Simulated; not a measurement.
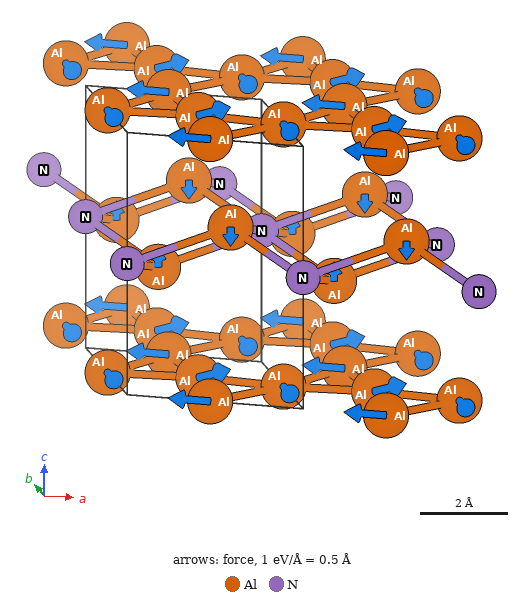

Starting geometry of crystalline Al5N (a generated structure, set up in P321) (coarse preliminary run) with the computed forces as blue arrows. The picture is a ball-and-stick view of the cell of the calculation, repeated 2 × 2 × 1 with one cell outlined, seen slightly off an axis.

Level of theory: DFT PBE, scalar-relativistic, plane waves, PAW.

Input file:
```yaml
crystal:
  lattice:
    - [4.25576234, 0.0, 0.0]
    - [-2.12788117, 3.6855983, 0.0]
    - [0.0, 0.0, 6.29202407]
  atoms:
    - { symbol: Al, position: [0.47119892, 0.0, 0.0] }
    - { symbol: Al, position: [0.0, 0.47119892, 0.0] }
    - { symbol: Al, position: [0.52880108, 0.52880108, 0.0] }
    - { symbol: Al, position: [0.33333333, 0.66666667, 0.3861637] }
    - { symbol: Al, position: [0.66666667, 0.33333333, 0.6138363] }
    - { symbol: "N", position: [0.0, 0.0, 0.5] }
basis:
  ecutwfc: 420
kpoints:
  mp_grid: { grid: [6, 6, 4] }
hamiltonian:
  xc: pbe
scf:
  occupations: { method: gaussian, width: 0.1 }
  lower_state_search: "off"
output:
  forces: true
  stress: true
  eigenvalues: true
relax:
  adjacent_minimum: "off"
  f_tol: 0.04
  max_steps: 70
  cell: { stress_tol: 0.4 }
```

Run as
```bash
dft run input.yaml --threads 1 --pin off --max-ram 2560MiB --backend cpu --events-out ev --progress --plain --runs-dir out
```

What follows when this structure is relaxed?

It isn't relaxed: the largest force vector, on Al atoms, is 2.09 eV/Å. The atoms end up moving mostly along the starting forces (cosine between the two patterns 0.99). The largest moves relative to the cell, 0.73 Å, are those of Al1, Al2 and Al3. Al3 goes along [1 1 0]. N stays in place. The drawn cell changes as follows: a = b 4.256 → 4.765 Å (+12.0 %), c 6.292 → 4.488 Å (−28.7 %); the volume changes by −10.6 %. Near-neighbour distances that change, for instance: Al1–N6 3.731 → 2.705 Å, Al1–Al2 2.138 → 2.820 Å, Al4–N6 2.559 → 2.751 Å. Near contacts open: Al1–Al2 (2.14 → 2.82 Å), Al1–Al3 (2.14 → 2.82 Å), Al2–Al3 (2.14 → 2.82 Å). The space group (tolerance 0.01 Å) goes from P321 (No. 150) to P-62m (No. 189). The energy falls by 6.521 eV per cell of the calculation in 12 accepted moves (14 points after the start). The largest force component goes from 2.1 to 0.00043 eV/Å. Pressure: 23.92 GPa at the start and 0.07 GPa at the end. The SCF was repeated twice at an unchanged geometry on a basis and grid sized afresh for the cell, which shifted the energy by 37.5 meV per cell of the calculation at most.

Time and hardware: the PBE cell relaxation behind this (6 atoms in its input) took 71 s of wall time on one thread of Intel Xeon at 2.7 GHz, with a peak memory of 0.4 GiB. The host was shared, and the program was a development build.
